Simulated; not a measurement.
# C6H4F2 (1,3-difluorobenzene): revPBE/6-31G(d) (spherical functions)

What is the energy change on altering one bond length of C6H4F2 (1,3-difluorobenzene) at revPBE/6-31G* (spherical functions)? 

Program for the calculation: unnamed code.

33 further runs of the same task are left out: 33 set aside as unsound or not needed. Runs told in other sessions of the task aren't counted.

## Step 1: Starting point

The species is C6H4F2 (12 atoms), meant as a singlet with charge 0. As SMILES, `Fc1cccc(F)c1`. The coordinates come from a PBE0-D4/def2-TZVP relaxation.

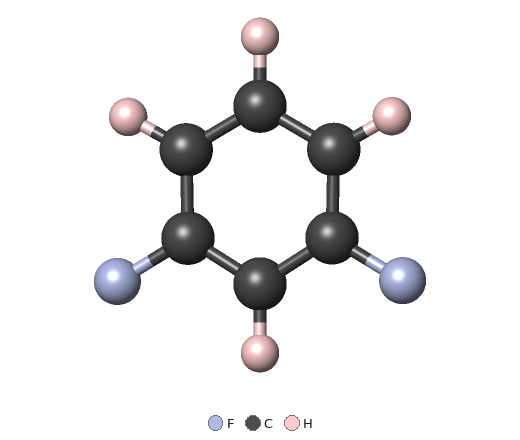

Viewed from a chosen angle; fluorine light blue, carbon dark grey, hydrogen pink.

## Step 2: The energy at revPBE/6-31G(d) (spherical functions)

File run.yaml:

```yaml
crystal:
  periodic: [false, false, false]
  atoms:
    - {symbol: F, position_ang: [0.619220, -1.614780, 2.055810]}
    - {symbol: C, position_ang: [0.322940, -0.807060, 1.033310]}
    - {symbol: C, position_ang: [1.302290, 0.029170, 0.533120]}
    - {symbol: C, position_ang: [0.976280, 0.860160, -0.528010]}
    - {symbol: C, position_ang: [-0.297180, 0.856390, -1.076710]}
    - {symbol: C, position_ang: [-1.238430, 0.000440, -0.538180]}
    - {symbol: F, position_ang: [-2.470910, -0.016650, -1.054340]}
    - {symbol: C, position_ang: [-0.958450, -0.844460, 0.518360]}
    - {symbol: H, position_ang: [2.291500, 0.021050, 0.971580]}
    - {symbol: H, position_ang: [1.729470, 1.523770, -0.935360]}
    - {symbol: H, position_ang: [-0.566230, 1.499010, -1.904650]}
    - {symbol: H, position_ang: [-1.710490, -1.507050, 0.925080]}
basis:
  gaussian:
    orbitals: 6-31G_st_-spherical.json
hamiltonian:
  xc: {name: revPBE}
accuracy: high
output: {orbitals: {seedname: orbitals}}
```

The basis set 6-31G* is read from a file made from the Basis Set Exchange's data (not shown).

On the command line:

```
$ dft run run.yaml --threads 1 --pin off --max-ram 3480MiB --events-out events.jsonl --progress --plain --runs-dir runs
```

The log of the run:

```text
Warning: RAYON_NUM_THREADS=1 ignored (pool sized by the plan → 1); use --threads N
Functional definition: revPBE
  name "revPBE"
  parameter kappa = 1.245
  parameter beta = 0.06672455060314922
  exchange = pbe_x(kappa = kappa, mu = beta*pi^2/3)
  correlation = pbe_c(beta = beta)
2915 factors; integrals over basis functions are off by at most 1.2e-8 eV
mean field evaluation 1: about -11708.7532 eV, gradient 5.6e1 eV
mean field evaluation 2: about -11701.1626 eV, gradient 7.7e1 eV
mean field evaluation 4: about -11716.6265 eV, gradient 5.5e0 eV
mean field evaluation 8: about -11716.6845 eV, gradient 2.6e-1 eV
mean field evaluation 16: about -11716.6847 eV, gradient 2.3e-5 eV
mean field -11716.68469320 eV, -430.5802206209 hartree, gradient 2.4e-8 eV, S^2 0.000000; 0 other end points of the search recorded, 0 dependent functions left out
reference -11716.68469599 eV, -430.5802207235 hartree; 29, 29 occupied and 91, 91 virtual orbitals, 2915 factors
Total energy: -11716.68469599 eV, -430.5802207235 hartree
```

Run time: 13 s. Hardware: 1 thread of Arm Neoverse V2, shared host; peak memory 0.41 GiB.

## Step 3: The distorted shape at the same level

File job.yaml:

```yaml
crystal:
  periodic: [false, false, false]
  atoms:
    - {symbol: F, position_ang: [0.242623, -1.946587, 2.259486]}
    - {symbol: C, position_ang: [-0.053657, -1.138867, 1.236986]}
    - {symbol: C, position_ang: [0.925693, -0.302637, 0.736796]}
    - {symbol: C, position_ang: [0.599683, 0.528353, -0.324334]}
    - {symbol: C, position_ang: [-0.673777, 0.524583, -0.873034]}
    - {symbol: C, position_ang: [-1.615027, -0.331367, -0.334504]}
    - {symbol: F, position_ang: [-2.847507, -0.348457, -0.850664]}
    - {symbol: C, position_ang: [-1.335047, -1.176267, 0.722036]}
    - {symbol: H, position_ang: [1.914903, -0.310757, 1.175256]}
    - {symbol: H, position_ang: [1.729470, 1.523770, -0.935360]}
    - {symbol: H, position_ang: [-0.942827, 1.167203, -1.700974]}
    - {symbol: H, position_ang: [-2.087087, -1.838857, 1.128756]}
basis:
  gaussian:
    orbitals: 6-31G_st_-spherical.json
hamiltonian:
  xc: {name: revPBE}
accuracy: high
output: {orbitals: {seedname: orbitals}}
```

The basis set 6-31G* is read from a file made from the Basis Set Exchange's data (not shown).

On the command line:

```
$ dft run job.yaml --threads 1 --pin off --max-ram 3480MiB --events-out events.jsonl --progress --plain --runs-dir runs
```

The log of the run:

```text
Warning: RAYON_NUM_THREADS=1 ignored (pool sized by the plan → 1); use --threads N
Functional definition: revPBE
  name "revPBE"
  parameter kappa = 1.245
  parameter beta = 0.06672455060314922
  exchange = pbe_x(kappa = kappa, mu = beta*pi^2/3)
  correlation = pbe_c(beta = beta)
2918 factors; integrals over basis functions are off by at most 7.4e-9 eV
mean field evaluation 1: about -11705.7658 eV, gradient 5.9e1 eV
mean field evaluation 2: about -11692.1292 eV, gradient 8.9e1 eV
mean field evaluation 4: about -11714.5734 eV, gradient 8.4e0 eV
mean field evaluation 8: about -11714.7438 eV, gradient 2.0e-1 eV
mean field evaluation 16: about -11714.7439 eV, gradient 2.5e-4 eV
mean field -11714.74394878 eV, -430.5088995789 hartree, gradient 2.9e-8 eV, S^2 0.000000; 0 other end points of the search recorded, 0 dependent functions left out
reference -11714.74395183 eV, -430.5088996913 hartree; 29, 29 occupied and 91, 91 virtual orbitals, 2918 factors
Total energy: -11714.74395183 eV, -430.5088996913 hartree
```

Run time: 12 s. Hardware: 1 thread of Arm Neoverse V2, shared host; peak memory 0.41 GiB.

## Step 4: Outcome

At revPBE/6-31G* (spherical functions):

```
                                                          quantity          value
                                         first shape: total energy  -430.58022 Eh
                                          first shape: HOMO energy       -5.78 eV
                                          first shape: LUMO energy       -0.94 eV
                                        first shape: HOMO–LUMO gap        4.84 eV
                                     distorted shape: total energy  -430.50890 Eh
                                      distorted shape: HOMO energy       -5.93 eV
                                      distorted shape: LUMO energy       -1.33 eV
                                    distorted shape: HOMO–LUMO gap        4.60 eV
energy change with the C4–H10 bond stretched from 1.083 to 1.625 Å       1.941 eV
```

In words: With the C4–H10 bond stretched from 1.083 to 1.625 Å the energy rises by 1.94 eV (187 kJ/mol). The first shape isn't relaxed at this level, so the change isn't measured from a minimum.
